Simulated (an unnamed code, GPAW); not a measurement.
# Cutoff, mesh and smearing for 1T-SbSeBr monolayer, part 2 of 3

Aim: the settings at which the work function of 1T-SbSeBr monolayer stops moving. Where a layer proves gapped, the work function hangs on where the smearing puts the Fermi level, and the band edges take its place.

GPAW 26.7.0 and the unnamed code; unnamed-code plane waves; layer without images along its normal, relaxation of atoms and in-plane cell (the session's first sound run).

So far. Step 2 (Relaxation): The relaxation lowered the energy of the cell by 0.362 eV.

## Step 3: Plane waves, PBE

The work function is the vacuum plateau of the electrostatic potential less the Fermi level; a dipole layer lets the two faces have plateaus of their own.

This step: GPAW, PAW setups; slab in vacuum (GPAW 26.7.0).

The cell differs from the one that the last finished run ended in (c 29.614 → 19.417 Å).

Contents of run.py:

```python
import json
import numpy as np
from ase import Atoms
from gpaw import GPAW, PW

slab = Atoms(
    ['Br', 'Sb', 'Se'],
    positions=[
        [2.03951, 1.17751, 8.00000],
        [0.00000, 0.00000, 9.88633],
        [0.00000, 2.35502, 11.41742]],
    cell=[[4.07902, 0.0, -0.0], [-2.03951, 3.53254, 0.0], [-0.0, 0.0, 19.4174]],
    pbc=[True, True, False])

slab.calc = GPAW(mode=PW(400), xc='PBE', kpts={'size': (9, 9, 1), 'gamma': True},
                 occupations={'name': 'fermi-dirac', 'width': 0.05}, nbands='140%',
                 convergence={'density': 1e-05}, maxiter=200,
                 poissonsolver={'dipolelayer': 'xy'},
                 symmetry={'tolerance': 1e-3}, txt='slab.txt')
result = {}
energy = slab.get_potential_energy()
fermi = slab.calc.get_fermi_level()
v = slab.calc.get_electrostatic_potential().mean((0, 1)) - fermi
n = slab.calc.get_pseudo_density().mean((0, 1))
L = slab.cell[2, 2]
z = np.arange(len(v)) * L / len(v)
low, high = slab.positions[:, 2].min(), slab.positions[:, 2].max()
below, above = np.interp([low - 5.8, high + 5.8], z, v)
slopes = [np.interp(x, z, np.gradient(v, z)) for x in (low - 5.8, high + 5.8)]
eps = np.array([[slab.calc.get_eigenvalues(k, s) for k in range(len(slab.calc.get_ibz_k_points()))]
                for s in range(slab.calc.get_number_of_spins())]) - fermi
top, bottom = eps[eps < 0].max(), eps[eps > 0].min()
dipole = slab.get_dipole_moment()[2]
print(f'energy {energy:.4f} eV, Fermi level {fermi:.4f} eV, dipole {dipole:.5f} e A')
print(f'potential 5.8 A off the faces, from the Fermi level: lower {below:.4f} eV, upper {above:.4f} eV')
print(f'slope of the potential there: lower {slopes[0]:.5f}, upper {slopes[1]:.5f} eV/A')
print(f'nearest levels on the mesh: {top:.4f} and {bottom:.4f} eV')
print('magnetic moment', round(slab.get_magnetic_moment(), 3))
result.update(energy=energy, fermi=fermi, dipole=dipole, below=below, above=above, slopes=slopes, edges=[top, bottom],
              z=z.tolist(), v=v.tolist(), n=n.tolist(), positions=slab.positions.tolist(),
              forces=slab.get_forces(apply_constraint=False).tolist(), moments=slab.get_magnetic_moments().tolist())
json.dump(result, open('result.json', 'w'))
```

Command:

```bash
$ OMP_NUM_THREADS=1 OPENBLAS_NUM_THREADS=1 python run.py
```

Log:

```text
energy -10.6741 eV, Fermi level -2.2443 eV, dipole 0.03829 e A
potential 5.8 A off the faces, from the Fermi level: lower 5.6006 eV, upper 5.1200 eV
slope of the potential there: lower -0.00003, upper 0.00004 eV/A
nearest levels on the mesh: -0.6429 and 0.5434 eV
magnetic moment 0.0
```

Numbers from this step:

```
dipole along the normal                    : 0.03829 e·Å
levels nearest the Fermi level on the mesh : -0.6429, 0.5434 eV from the Fermi level
upper work function                        : 5.120 eV
lower work function                        : 5.601 eV
upper ionisation energy                    : 5.763 eV
```

Electrostatic potential energy of an electron (without an applied field's), less the Fermi level, planar mean against z:

```csv
z (Å),"electrostatic potential energy of an electron (without an applied field's), less the Fermi level, planar mean (eV)"
0,5.36
1,5.60
2,5.60
3,5.60
4,5.60
5,5.60
6,5.53
7,3.99
8,-9.41
9,-1.17
10,-13.8
11,-6.83
12,-1.12
13,4.78
14,5.10
15,5.12
16,5.12
17,5.12
18,5.12
19,5.13
```

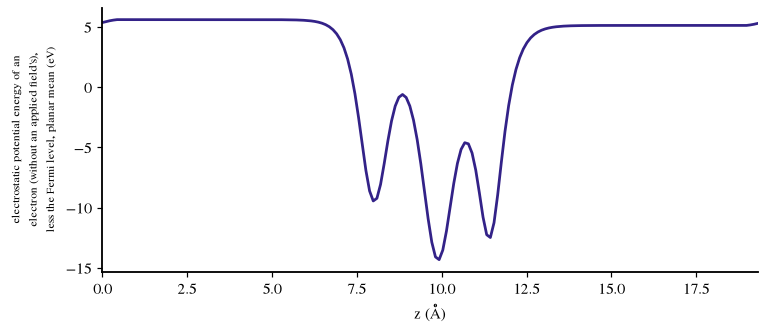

Electrostatic potential energy of an electron (without an applied field's), less the Fermi level, planar mean against z.

The pseudo valence density, planar mean oscillates, so the rows of the table below give means over windows of 2 Å about each position, cut where the curve ends. Its maxima inside the range that stand out by 2 % of the span (Å: e/Å³): 8.4: 0.304, 9.9: 1.10, 11.9: 0.256. Its minima: 9.1: 0.227, 11.4: 0.153.

Pseudo valence density, planar mean against z; means over each step:

```csv
z (Å),"pseudo valence density, planar mean (e/Å³)"
4,2.6e-5
6,0.0153
8,0.245
10,0.549
12,0.160
14,0.00294
16,8.7e-6
```

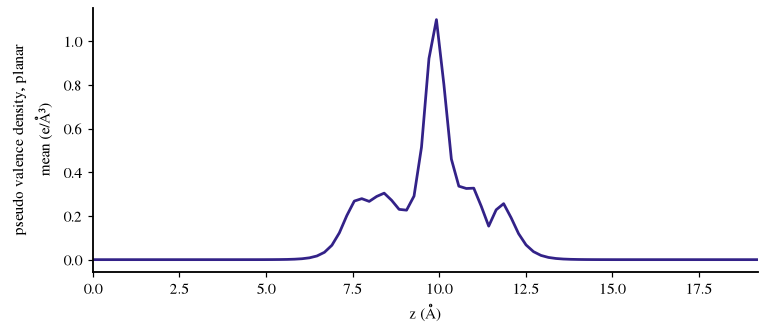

Pseudo valence density, planar mean, plotted against z.

The layer is gapped, so the Fermi level lies somewhere inside the gap, set by smearing and numerics, and these work functions are no property of the material; the band edges below the vacuum level are. The potential is flat to 3.7e-5 eV/Å where it is read, so the vacuum is wide enough. The geometry is the other program's minimum; here the largest force on a free atom is 0.011 eV/Å.

## Step 4: Cutoff 200

The cutoff limits how sharply the smooth valence waves can vary, which tells mostly near the atoms.

Changes to run.py since step 3:

```diff
@@ -14,3 +14,3 @@
 
-slab.calc = GPAW(mode=PW(400), xc='PBE', kpts={'size': (9, 9, 1), 'gamma': True},
+slab.calc = GPAW(mode=PW(200), xc='PBE', kpts={'size': (9, 9, 1), 'gamma': True},
                  occupations={'name': 'fermi-dirac', 'width': 0.05}, nbands='140%',
```

Log:

```text
energy -9.6401 eV, Fermi level -2.2386 eV, dipole 0.03816 e A
potential 5.8 A off the faces, from the Fermi level: lower 5.5954 eV, upper 5.1215 eV
slope of the potential there: lower 0.00043, upper 0.00049 eV/A
nearest levels on the mesh: -0.6406 and 0.5412 eV
magnetic moment 0.0
```

The run finished. A setting was moved off its sound value on purpose, so it serves as a test and not as the result.

The fault put into the input: a cutoff under that of the base run: the energy of the cell lies 1.0 eV from the base value, and the gap on the mesh is 1.18 eV against 1.19 (ecut = 200).

The two runs compared:

```csv
quantity,this run,sound run,difference
dipole along the normal (e·Å),0.038165,0.038285,-1.2e-4
upper work function (eV),5.1215,5.1200,0.00144
lower work function (eV),5.5954,5.6006,-0.00514
upper ionisation energy (eV),5.7621,5.7629,-8.4e-4
```

## Step 5: Cutoff 300

The cutoff limits how sharply the smooth valence waves can vary, which tells mostly near the atoms.

Changes to run.py since step 4:

```diff
@@ -14,3 +14,3 @@
 
-slab.calc = GPAW(mode=PW(200), xc='PBE', kpts={'size': (9, 9, 1), 'gamma': True},
+slab.calc = GPAW(mode=PW(300), xc='PBE', kpts={'size': (9, 9, 1), 'gamma': True},
                  occupations={'name': 'fermi-dirac', 'width': 0.05}, nbands='140%',
```

Log:

```text
energy -10.1614 eV, Fermi level -2.2432 eV, dipole 0.03831 e A
potential 5.8 A off the faces, from the Fermi level: lower 5.6016 eV, upper 5.1197 eV
slope of the potential there: lower -0.00015, upper -0.00006 eV/A
nearest levels on the mesh: -0.6421 and 0.5426 eV
magnetic moment 0.0
```

The run finished. A setting was moved off its sound value on purpose, so it serves as a test and not as the result.

The fault put into the input: a cutoff under that of the base run: the energy of the cell lies 0.51 eV from the base value, and the gap on the mesh is 1.18 eV against 1.19 (ecut = 300).

The two runs compared:

```csv
quantity,this run,sound run,difference
dipole along the normal (e·Å),0.038306,0.038285,2.1e-5
upper work function (eV),5.1197,5.1200,-2.7e-4
lower work function (eV),5.6016,5.6006,0.00107
upper ionisation energy (eV),5.7618,5.7629,-0.00111
```

## Step 6: Cutoff 700: ecut = 700

The cutoff limits how sharply the smooth valence waves can vary, which tells mostly near the atoms.

Changes to run.py since step 5:

```diff
@@ -14,3 +14,3 @@
 
-slab.calc = GPAW(mode=PW(300), xc='PBE', kpts={'size': (9, 9, 1), 'gamma': True},
+slab.calc = GPAW(mode=PW(700), xc='PBE', kpts={'size': (9, 9, 1), 'gamma': True},
                  occupations={'name': 'fermi-dirac', 'width': 0.05}, nbands='140%',
```

Log:

```text
energy -10.8136 eV, Fermi level -2.2444 eV, dipole 0.03842 e A
potential 5.8 A off the faces, from the Fermi level: lower 5.6007 eV, upper 5.1185 eV
slope of the potential there: lower 0.00001, upper -0.00000 eV/A
nearest levels on the mesh: -0.6421 and 0.5426 eV
magnetic moment 0.0
```

Numbers from this step:

- dipole along the normal: 0.03842 e·Å
- levels nearest the Fermi level on the mesh: -0.6421, 0.5426 eV from the Fermi level
- upper work function: 5.119 eV
- upper ionisation energy: 5.761 eV

Electrostatic potential energy of an electron (without an applied field's), less the Fermi level, planar mean against z:

```csv
z (Å),"electrostatic potential energy of an electron (without an applied field's), less the Fermi level, planar mean (eV)"
0,5.36
1,5.60
2,5.60
3,5.60
4,5.60
5,5.60
6,5.53
7,3.99
8,-9.45
9,-1.13
10,-13.8
11,-6.83
12,-1.11
13,4.78
14,5.10
15,5.12
16,5.12
17,5.12
18,5.12
19,5.13
```

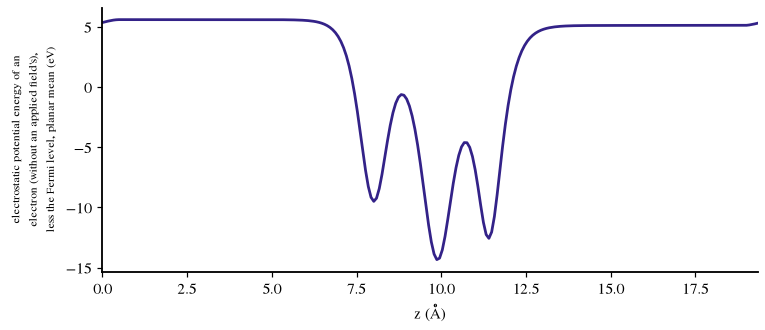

Electrostatic potential energy of an electron (without an applied field's), less the Fermi level, planar mean, plotted against z.

The pseudo valence density, planar mean oscillates, so the rows of the table below give means over windows of 2 Å about each position, cut where the curve ends. Its maxima inside the range that stand out by 2 % of the span (Å: e/Å³): 8.4: 0.304, 9.9: 1.10, 11.8: 0.261. Its minima: 8.9: 0.224, 11.5: 0.160.

Pseudo valence density, planar mean against z; means over each step:

```csv
z (Å),"pseudo valence density, planar mean (e/Å³)"
4,2.5e-5
6,0.0147
8,0.246
10,0.549
12,0.160
14,0.00287
16,8.3e-6
```

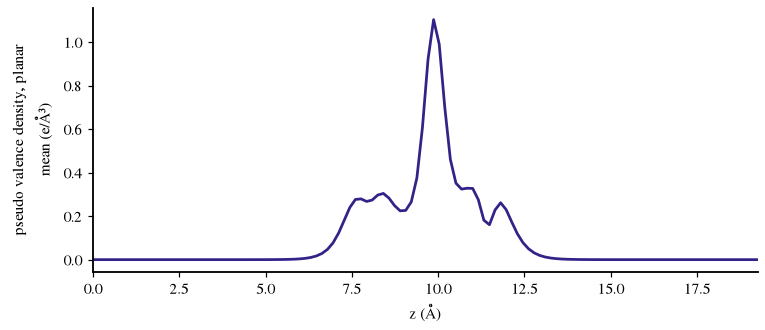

Pseudo valence density, planar mean against z.

The highest filled level lies 0.642 eV under the Fermi level, so the ionisation energy from the upper face is 5.119 + 0.642 = 5.761 eV, against 5.763 eV in the base run.

## Step 7: K mesh 3×3

The mesh in the plane samples the bands: a metal's Fermi level needs it dense, and band edges must lie on it.

Changes to run.py since step 6:

```diff
@@ -14,3 +14,3 @@
 
-slab.calc = GPAW(mode=PW(700), xc='PBE', kpts={'size': (9, 9, 1), 'gamma': True},
+slab.calc = GPAW(mode=PW(400), xc='PBE', kpts={'size': (3, 3, 1), 'gamma': True},
                  occupations={'name': 'fermi-dirac', 'width': 0.05}, nbands='140%',
```

Log:

```text
energy -10.6822 eV, Fermi level -2.4535 eV, dipole 0.03076 e A
potential 5.8 A off the faces, from the Fermi level: lower 5.7552 eV, upper 5.3691 eV
slope of the potential there: lower -0.00003, upper 0.00004 eV/A
nearest levels on the mesh: -0.8069 and 0.7636 eV
magnetic moment 0.0
```

The run finished with changed settings (kpts = [3, 3]); it serves as a test.

The two runs compared:

```csv
quantity,this run,sound run,difference
dipole along the normal (e·Å),0.030759,0.038285,-0.00753
upper work function (eV),5.3691,5.1200,0.249
lower work function (eV),5.7552,5.6006,0.155
upper ionisation energy (eV),6.1760,5.7629,0.413
```

The two runs differ clearly in the dipole along the normal: 0.0308 e·Å against 0.0383 e·Å.

## Step 8: K mesh 5×5

The mesh in the plane samples the bands: a metal's Fermi level needs it dense, and band edges must lie on it.

Changes to run.py since step 7:

```diff
@@ -14,3 +14,3 @@
 
-slab.calc = GPAW(mode=PW(400), xc='PBE', kpts={'size': (3, 3, 1), 'gamma': True},
+slab.calc = GPAW(mode=PW(400), xc='PBE', kpts={'size': (5, 5, 1), 'gamma': True},
                  occupations={'name': 'fermi-dirac', 'width': 0.05}, nbands='140%',
```

Log:

```text
energy -10.6658 eV, Fermi level -2.2824 eV, dipole 0.03789 e A
potential 5.8 A off the faces, from the Fermi level: lower 5.6333 eV, upper 5.1577 eV
slope of the potential there: lower -0.00003, upper 0.00004 eV/A
nearest levels on the mesh: -0.6827 and 0.5870 eV
magnetic moment 0.0
```

The run finished with changed settings (kpts = [5, 5]); it serves as a test.

Side by side:

```csv
quantity,this run,sound run,difference
dipole along the normal (e·Å),0.037894,0.038285,-3.9e-4
upper work function (eV),5.1577,5.1200,0.0377
lower work function (eV),5.6333,5.6006,0.0328
upper ionisation energy (eV),5.8404,5.7629,0.0775
```

The two runs differ clearly in the upper ionisation energy: 5.84 eV against 5.76 eV.

## Step 9: K mesh 14×14: kpts = [14, 14]

The mesh in the plane samples the bands: a metal's Fermi level needs it dense, and band edges must lie on it.

Changes to run.py since step 8:

```diff
@@ -14,3 +14,3 @@
 
-slab.calc = GPAW(mode=PW(400), xc='PBE', kpts={'size': (5, 5, 1), 'gamma': True},
+slab.calc = GPAW(mode=PW(400), xc='PBE', kpts={'size': (14, 14, 1), 'gamma': True},
                  occupations={'name': 'fermi-dirac', 'width': 0.05}, nbands='140%',
```

Log:

```text
energy -10.6740 eV, Fermi level -2.2257 eV, dipole 0.03830 e A
potential 5.8 A off the faces, from the Fermi level: lower 5.5821 eV, upper 5.1014 eV
slope of the potential there: lower -0.00003, upper 0.00004 eV/A
nearest levels on the mesh: -0.6790 and 0.5249 eV
magnetic moment 0.0
```

Numbers from this step:

* dipole along the normal: 0.03830 e·Å
* levels nearest the Fermi level on the mesh: -0.6790, 0.5249 eV from the Fermi level
* upper work function: 5.101 eV
* lower work function: 5.582 eV
* upper ionisation energy: 5.780 eV

The highest filled level lies 0.679 eV under the Fermi level, so the ionisation energy from the upper face is 5.101 + 0.679 = 5.780 eV, against 5.763 eV in the base run.

## Step 10: Scheme Fermi-Dirac, smearing 0.01

Smearing changes the occupations near the Fermi level, and with them the level itself. Smearing helps the SCF of a metal converge, but it blurs occupations at band edges near the Fermi level.

Changes to run.py since step 9:

```diff
@@ -14,4 +14,4 @@
 
-slab.calc = GPAW(mode=PW(400), xc='PBE', kpts={'size': (14, 14, 1), 'gamma': True},
-                 occupations={'name': 'fermi-dirac', 'width': 0.05}, nbands='140%',
+slab.calc = GPAW(mode=PW(400), xc='PBE', kpts={'size': (9, 9, 1), 'gamma': True},
+                 occupations={'name': 'fermi-dirac', 'width': 0.01}, nbands='140%',
                  convergence={'density': 1e-05}, maxiter=200,
```

Log:

```text
energy -10.6741 eV, Fermi level -1.9119 eV, dipole 0.03829 e A
potential 5.8 A off the faces, from the Fermi level: lower 5.2681 eV, upper 4.7876 eV
slope of the potential there: lower -0.00003, upper 0.00004 eV/A
nearest levels on the mesh: -0.9754 and 0.2110 eV
magnetic moment 0.0
```

This step gave:

- dipole along the normal: 0.03829 e·Å
- levels nearest the Fermi level on the mesh: -0.9754, 0.2110 eV from the Fermi level
- upper work function: 4.788 eV
- lower work function: 5.268 eV
- upper ionisation energy: 5.763 eV

Electrostatic potential energy of an electron (without an applied field's), less the Fermi level, planar mean against z:

```csv
z (Å),"electrostatic potential energy of an electron (without an applied field's), less the Fermi level, planar mean (eV)"
0,5.03
1,5.27
2,5.27
3,5.27
4,5.27
5,5.27
6,5.20
7,3.66
8,-9.74
9,-1.50
10,-14.1
11,-7.17
12,-1.45
13,4.45
14,4.77
15,4.79
16,4.79
17,4.79
18,4.79
19,4.79
```

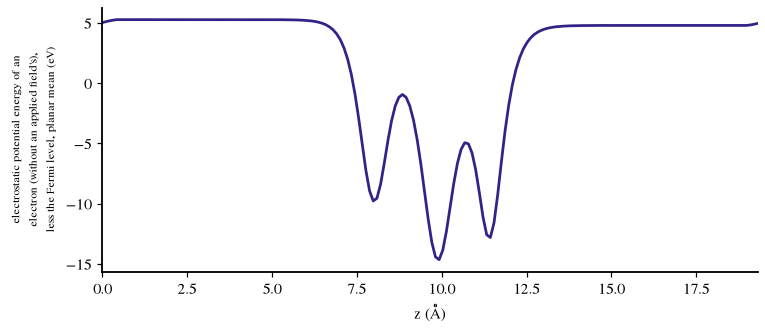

Electrostatic potential energy of an electron (without an applied field's), less the Fermi level, planar mean against z.

The highest filled level lies 0.975 eV under the Fermi level, so the ionisation energy from the upper face is 4.788 + 0.975 = 5.763 eV, against 5.763 eV in the base run.

(Part 2 of 3 ends here.)

[Logs are printed without paths, hosts, clocks, repeated set-up lines and the standing remarks that a program may print on its own settings, such as how far it seeks lower states.]

[Hosts, paths, dates, database ids (printed as entryN), source tags and the programs' standing remarks are cut or masked in the printed files.]
